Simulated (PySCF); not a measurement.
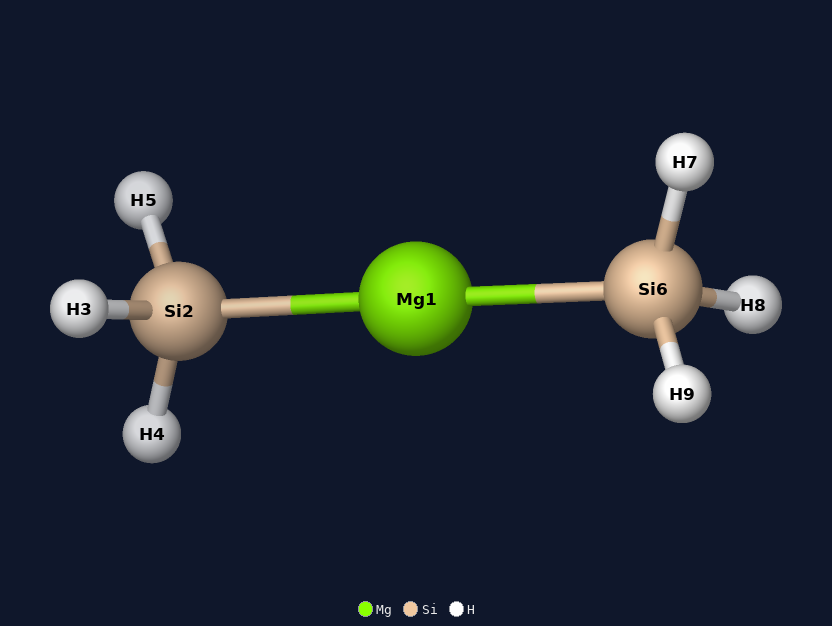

Numbered structure. The computed structure is the end point of a PBE0-D3(BJ)/def2-SVP optimisation. No frequency run is at hand to confirm it as a minimum.

List the bonds and their lengths.

```
   bond  length (Å)
Mg1–Si2       2.587
Mg1–Si6       2.587
 Si2–H3       1.503
 Si2–H4       1.503
 Si2–H5       1.503
 Si6–H7       1.503
 Si6–H8       1.503
 Si6–H9       1.503
```

The PBE0-D3(BJ)/def2-SVP geometry optimisation behind this (9 atoms in its input) took 9.7 s of wall time on one thread (processor not recorded).
